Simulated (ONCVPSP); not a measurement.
Cu: pseudopotential generation

Copper (Cu, Z = 29), core [Ne], reference valence 3s2 3p6 3d10 4s0.5 4p0.5, valence charge 19. Computed at this level: ONCV potential, PBE, scalar-relativistic, made with ONCVPSP 4.0.1.

**Results in brief**

- outcome: generated, with a ghost state
- cutoffs needed: 72 Ha and 82 Ha (the cutoffs at which the residual kinetic energy of the hardest occupied pseudo-wave falls to 1 and 0.1 mHa per electron)
- ghost test: GHOST(-) flagged for s at -932.3 eV; no localised positive-energy state flagged
- configuration tests: 2 of 4 tests not solved
- largest excitation error among the tests solved: +2.1 meV (all-electron minus pseudo) for 3s2 3p6 3d10 4s1 4p0
- range over which the phases arctan(r R′/R) at the test radius agree within 0.05 rad (a looser test near the poles than one of phase shifts): s: over the whole range computed; p: over the whole range computed; d: between about -1.4 and 2.2 Ha; f: not judged, local potential alone
- hardware: 1 CPU thread, shared host
- wall time: 4.5 s

**Remarks**

The potential has a bound ghost state, so it can't be used as it stands. Warnings of the program, in the generation or the tests: psatom: WARNING lschvkbb convergence error n,l,iter= 3 1 19; psatom: WARNING lschvkbb convergence error n,l,iter= 3 1 4.

**Input file**
```
# ATOM AND REFERENCE CONFIGURATION
# atsym  z   nc   nv     iexc    psfile
  Cu 29.00    3    5        4      upf
#
#   n    l    f
    1    0    2.00
    2    0    2.00
    2    1    6.00
    3    0    2.00
    3    1    6.00
    3    2   10.00
    4    0    0.50
    4    1    0.50
#
# PSEUDOPOTENTIAL AND OPTIMIZATION
# lmax
    2
#
#   l,   rc,      ep,       ncon, nbas, qcut
    0    1.20    0.00    4    7    7.90
    1    1.10    0.00    4    7   14.30
    2    1.10    0.00    4    9   13.00
#
# LOCAL POTENTIAL
# lloc, lpopt,  rc(5),   dvloc0
    2    5    1.10    0.00
#
# VANDERBILT-KLEINMAN-BYLANDER PROJECTORs
# l, nproj, debl
    0    2    1.90
    1    3    2.70
    2    0    2.20
#
# MODEL CORE CHARGE
# icmod, fcfact, rcfact
    0    0.00    0.00
#
# LOG DERIVATIVE ANALYSIS
# epsh1, epsh2, depsh
   -6.00    5.00    0.04
#
# OUTPUT GRID
# rlmax, drl
    6.00    0.01
#
# TEST CONFIGURATIONS
# ncnf
    4
# nvcnf
#   n    l    f
    5
    3    0    2.00
    3    1    6.00
    3    2   10.00
    4    0    1.00
    4    1    0.00
#
    5
    3    0    2.00
    3    1    6.00
    3    2   10.00
    4    0    0.00
    4    1    0.00
#
    5
    3    0    2.00
    3    1    6.00
    3    2    9.00
    4    0    0.00
    4    1    0.00
#
    5
    3    0    2.00
    3    1    6.00
    3    2    9.00
    4    0    1.00
    4    1    0.00
#
```

Run as:
```bash
oncvpsp.x < Cu.dat > Cu.out
```

**The program's output (extracts)**
```
ONCVPSP  (Optimized Norm-Conservinng Vanderbilt PSeudopotential)
scalar-relativistic version 4.0.1

#   n    l    f        energy (Ha)
    1    0    2.00    -3.2531653E+02
    2    0    2.00    -3.9084380E+01
    2    1    6.00    -3.3737658E+01
    3    0    2.00    -4.2573495E+00
    3    1    6.00    -2.6936304E+00
    3    2   10.00    -2.2711119E-01
    4    0    0.50    -1.9908346E-01
    4    1    0.50    -4.6691018E-02

Reference configufation results
  iterations    34
  all-electron total energy (Ha)   -1.65477534D+03

Begin loop to  construct optimized pseudo wave functions
and semi-local pseudopoentials for all angular momenta

Calculating optimized projector #   1

 for l=   0

    Fraction of norm inside rc  0.947151
    Optimizing pswf for qcut=   7.89 a_B^-1,  ecut=  31.11 Ha
    Residual kinetic energy error=  2.39D-04 Ha

    Energy error per electron        Cutoff
         Ha          eV             Ha
         0.01000     0.27211       12.03
         0.00100     0.02721       24.31
         0.00010     0.00272       54.43
         0.00001     0.00027       90.75

Calculating optimized projector #   2

 for l=   0

    Fraction of norm inside rc  0.032936
    Optimizing pswf for qcut=   7.89 a_B^-1,  ecut=  31.11 Ha
    Residual kinetic energy error=  1.40D-04 Ha

    Energy error per electron        Cutoff
         Ha          eV             Ha
         0.01000     0.27211        8.72
         0.00100     0.02721       15.02
         0.00010     0.00272       33.35
         0.00001     0.00027       97.87

   Wellstate for l =  1  n =  5
     eigenvalue =   2.6533
     asymptotic potential =   3.1533
     half-point radius =  2.5760

Calculating optimized projector #   1

 for l=   1

    Fraction of norm inside rc  0.874667
    Optimizing pswf for qcut=  14.31 a_B^-1,  ecut= 102.37 Ha
    Residual kinetic energy error=  4.76D-08 Ha

    Energy error per electron        Cutoff
         Ha          eV             Ha
         0.01000     0.27211       37.78
         0.00100     0.02721       49.25
         0.00010     0.00272       59.95
         0.00001     0.00027       69.80

Calculating optimized projector #   2

 for l=   1

    Fraction of norm inside rc  0.007904
    Optimizing pswf for qcut=  14.31 a_B^-1,  ecut= 102.37 Ha
    Residual kinetic energy error=  5.91D-10 Ha

    Energy error per electron        Cutoff
         Ha          eV             Ha
         0.01000     0.27211       17.73
         0.00100     0.02721       29.98
         0.00010     0.00272       41.29
         0.00001     0.00027       51.62

Calculating optimized projector #   3

 for l=   1

    Fraction of norm inside rc  0.052476
    Optimizing pswf for qcut=  14.31 a_B^-1,  ecut= 102.37 Ha
    Residual kinetic energy error=  1.33D-08 Ha

    Energy error per electron        Cutoff
         Ha          eV             Ha
         0.01000     0.27211       30.10
         0.00100     0.02721       40.98
         0.00010     0.00272       50.68
         0.00001     0.00027       57.95

Calculating optimized projector #   1

 for l=   2

    Fraction of norm inside rc  0.659293
    Optimizing pswf for qcut=  13.02 a_B^-1,  ecut=  84.73 Ha
    Residual kinetic energy error=  5.10D-05 Ha

    Energy error per electron        Cutoff
         Ha          eV             Ha
         0.01000     0.27211       61.76
         0.00100     0.02721       72.35
         0.00010     0.00272       81.88
         0.00001     0.00027      255.72

Construct Vanderbilt / Kleinmman-Bylander projectors

B matrix Hermiticity error, ll=   0
   1   2    4.3463E-04

  Orthonormal projector coefficients -4.3114E+01  1.4761E+01

B matrix Hermiticity error, ll=   1
   1   2    1.4182E-04
   1   3   -7.3889E-04
   2   3    5.0835E-05

  Orthonormal projector coefficients  1.5010E+01  6.6506E+00 -1.0633E+00

Pseudoatom total energy -195.382484

Diagnostic tests using Vanderbilt-Kleinman-Bylander pseudopotentials
  1 or more projectors used as specified by nproj input data

   l    rcore       rmatch      e in        delta e   norm test  slope test

   0   1.2000741   1.2365110  -4.2573495   0.0000086   1.0001263   1.0001095
   0   1.2000741   1.2365110  -0.1990835   0.0000057   1.0000530   1.0000439

   1   1.1036626   1.1371722  -2.6936304  -0.0000085   1.0002069   1.0002244
   1   1.1036626   1.1371722  -0.0466910   0.0000027   1.0001061   1.0000894
   1   1.1036626   1.1371722   2.6533090   0.0001418   1.0004522   1.0004522

   2   1.1036626   1.1371722  -0.2271112  -0.0000022   0.9999910   0.9999990

 Testing for bound ghosts
   n   l    E NL Schr. Eq   E Basis Diag.   E Cutoff

       0                      -34.260664    131.98  WARNING - GHOST(-)
   1   0       -4.257341       -4.257300    131.98
   2   0       -0.199078       -0.002456    131.98

   2   1       -2.693639       -2.693552    249.14
   3   1       -0.046688        0.463149    249.14

 Testing for highly-localized positive-energy ghosts
       l    <radius>/rc     E Basis Diag.   E Cutoff

Test configuration 0

   n   l     f        eae           eps        diff
   1   0  2.0000 -325.31653246
   2   0  2.0000  -39.08438029
   2   1  6.0000  -33.73765802
   3   0  2.0000   -4.25734952   -4.25734097    8.55D-06
   3   1  6.0000   -2.69363044   -2.69363893   -8.49D-06
   3   2 10.0000   -0.22711119   -0.22711343   -2.24D-06
   4   0  0.5000   -0.19908346   -0.19907775    5.72D-06
   4   1  0.5000   -0.04669102   -0.04668833    2.69D-06

    Total energies and differences
      AE_ref= -1.65477534D+03  AE_tst= -1.65477534D+03  dif=  0.00D+00
      PS_ref= -1.95382484D+02  PS_tst= -1.95382484D+02  dif= -2.84D-13
      PSP excitation error=  2.84D-13

Test configuration 1

   n   l     f        eae           eps        diff
   1   0  2.0000 -325.27451999
   2   0  2.0000  -39.04522397
   2   1  6.0000  -33.69828223
   3   0  2.0000   -4.21529237   -4.21566223   -3.70D-04
   3   1  6.0000   -2.65123870   -2.65149977   -2.61D-04
   3   2 10.0000   -0.18516466   -0.18525337   -8.87D-05
   4   0  1.0000   -0.16941097   -0.16945509   -4.41D-05

    Total energies and differences
      AE_ref= -1.65477534D+03  AE_tst= -1.65484922D+03  dif= -7.39D-02
      PS_ref= -1.95382484D+02  PS_tst= -1.95456442D+02  dif= -7.40D-02
      PSP excitation error=  7.74D-05

Test configuration 2

   n   l     f        eae           eps        diff
   1   0  2.0000 -325.59186900
   2   0  2.0000  -39.35290449
   2   1  6.0000  -34.00678728
   3   0  2.0000   -4.53200588   -4.53133225    6.74D-04
   3   1  6.0000   -2.96913099   -2.96871481    4.16D-04
   3   2 10.0000   -0.50194273   -0.50193225    1.05D-05

    Total energies and differences
      AE_ref= -1.65477534D+03  AE_tst= -1.65454971D+03  dif=  2.26D-01
      PS_ref= -1.95382484D+02  PS_tst= -1.95156792D+02  dif=  2.26D-01
      PSP excitation error= -5.90D-05

Test configuration 3

psatom: WARNING lschvkbb convergence error n,l,iter=   3   1   4
ea(ii),et,emin,emax -5.114856E-02 -5.626342E-02 -5.626342E-02 -5.626342E-02
run_config: WARNING for fully non-local PS atom, stg. 1
 WARNING no output for configuration 4

Test configuration 4

psatom: WARNING lschvkbb convergence error n,l,iter=   3   1  19
ea(ii),et,emin,emax -1.055391E-01 -1.098590E-01 -1.098590E-01 -1.098343E-01
run_config: WARNING for fully non-local PS atom, stg. 1
 WARNING no output for configuration 5
```

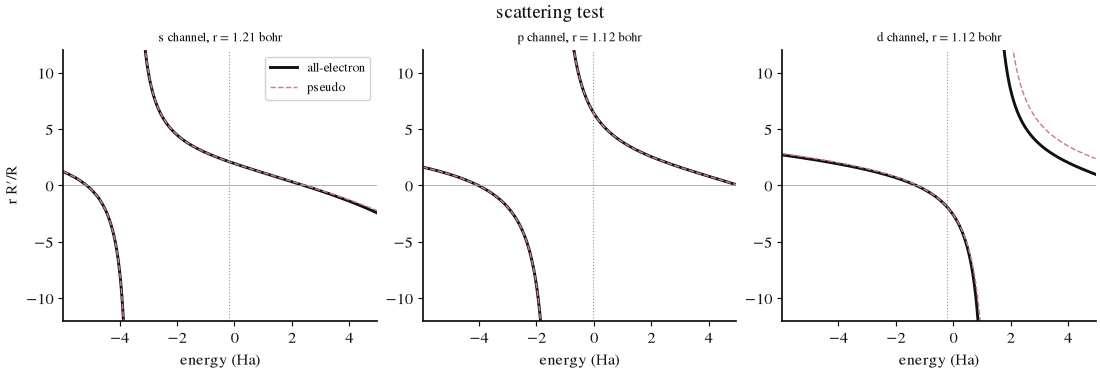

**Figure 1.** Logarithmic derivatives r R′/R at the test radius against energy, all-electron atom (solid) and pseudo-atom (dashed). Here R(r) is the radial function. The dotted line marks the reference energy of the channel. Not drawn: f: not judged.

- Poles, where the radial function vanishes at the test radius: s: all-electron at -3.6 Ha, pseudo at -3.6 Ha; p: all-electron at -1.4 Ha, pseudo at -1.4 Ha; d: all-electron at 1.3 Ha, pseudo at 1.4 Ha.
- Ghost states: the plot shows none: pseudo and all-electron curves have the same branches in all channels drawn. The separate test gives: GHOST(-) flagged for s at -932.3 eV; no localised positive-energy state flagged. The bound ghosts lie below the range of the plot.
- Zeros of the logarithmic derivative: s: all-electron -5.2 and 2.4 Ha, pseudo -5.2 and 2.5 Ha; p: all-electron -4.0 Ha, pseudo -4.0 Ha; d: all-electron -1.3 Ha, pseudo -1.3 Ha.

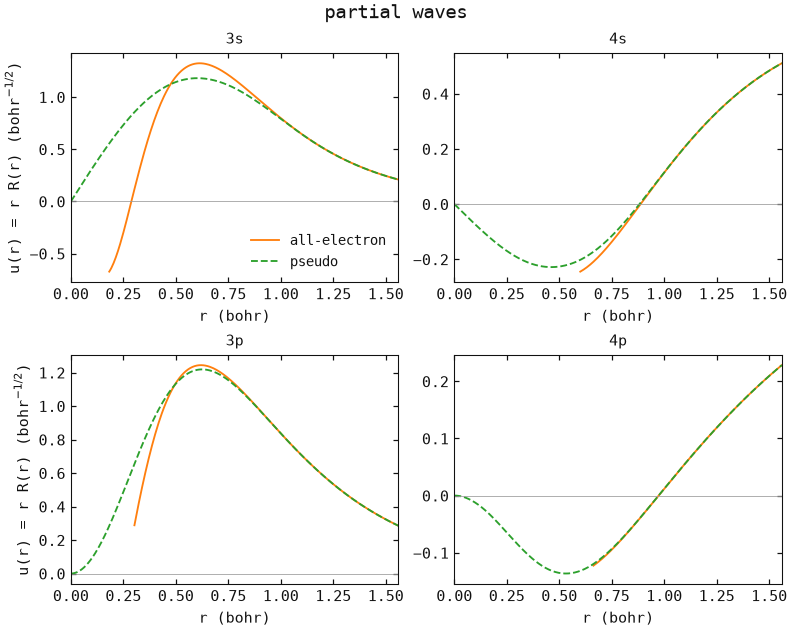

**Figure 2.** Partial waves u(r) = r R(r), all-electron (solid) and pseudo (dashed). The innermost oscillations of some all-electron curves aren't drawn. Reference configuration 3s2 3p6 3d10 4s0.5 4p0.5.

- Matching radii: 3s at 1.20 bohr; 4s at 1.20 bohr; 3p at 1.10 bohr; 4p at 1.10 bohr. The curves merge smoothly, so the plot gives these only roughly.
- Nodes of the pseudo-waves: 3s has no node; 4s has a node at about 0.9 bohr; 3p has no node; 4p has a node at about 1.0 bohr. A node in 4s and 4p is expected, since a lower shell of the same l is also in the valence and the two must stay orthogonal. The potential isn't sound: its ghost test gives GHOST(-) flagged for s at -932.3 eV; no localised positive-energy state flagged.

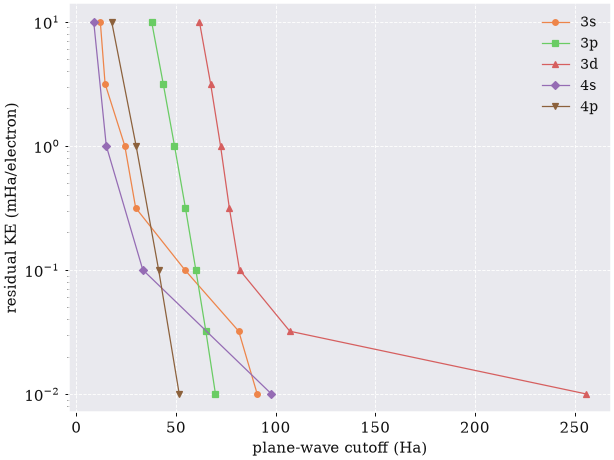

**Figure 3.** Residual kinetic energy of the pseudo-waves (the first of each channel, and further valence shells) beyond the plane-wave cutoff, as the generator prints it.

- Cutoffs for 1 mHa per electron: 3d: 72 Ha; 3p: 49 Ha; 4p: 30 Ha; 3s: 24 Ha; 4s: 15 Ha.
- Cutoffs for the occupied states: 72 Ha for 1 mHa and 82 Ha for 0.1 mHa per electron. The first is set by 3d.
- Hardest wave at 1 mHa per electron: 3d, with rc = 1.10 bohr and qcut = 13 1/bohr. The optimisation minimises, but can't always remove, the kinetic energy above qcut²/2 = 84.5 Ha, and a larger rc would as a rule soften the wave at some cost in transferability.
